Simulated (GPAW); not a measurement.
# Where the electrons go in SiO₂

SiO₂, tetragonal, space group P4₁2₁2 (No. 92), a = 5.056 Å and c = 7.058 Å. The map shows the electron density less that of free, spherical, neutral atoms set at the same places, in a plane through a Si atom and its nearest O neighbour. It comes from a PBE density from GPAW (a 550 eV cutoff and 4 × 4 × 3 k-points). The geometry is the one relaxed with PBE. Red marks more electrons than in the free atoms, blue fewer; grey discs hide the 0.62 Å about each nucleus in or near the plane.

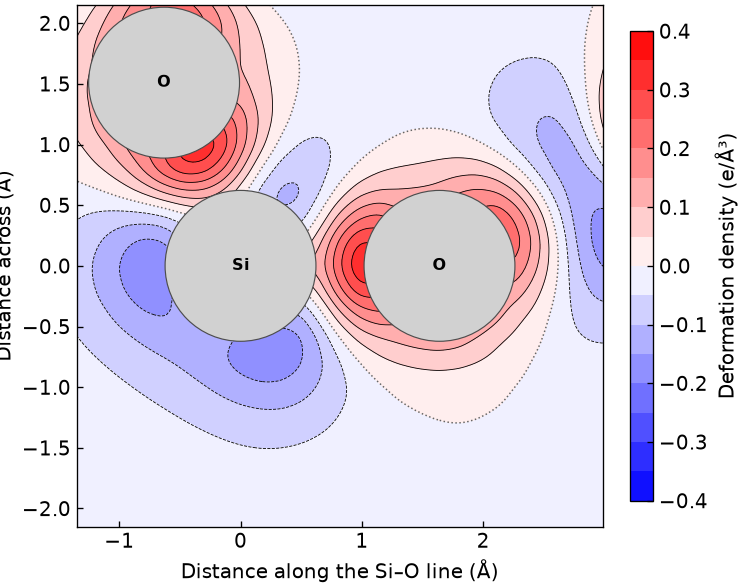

Si and O are 1.64 Å apart. Halfway between them the deformation density is 0.256 e/Å³. Such a ridge between two nuclei is what a covalent bond looks like: electrons are shared there. Summed over the region nearest to each atom, the charges are O −0.24 e and Si +0.49 e (positive: electrons lost). Charges counted in this way are much smaller than oxidation numbers. In the whole cell, more than half an ångström from the nuclei, the deformation density runs from −0.203 to 0.392 e/Å³.

Values given without a source come from calculations.

The run (GPAW, SCF and density, PBE, SiO2, 12 atoms, k-mesh 4×4×3, cutoff 550 eV) took 27 s on 8 MPI ranks of Arm Neoverse N1, shared host.
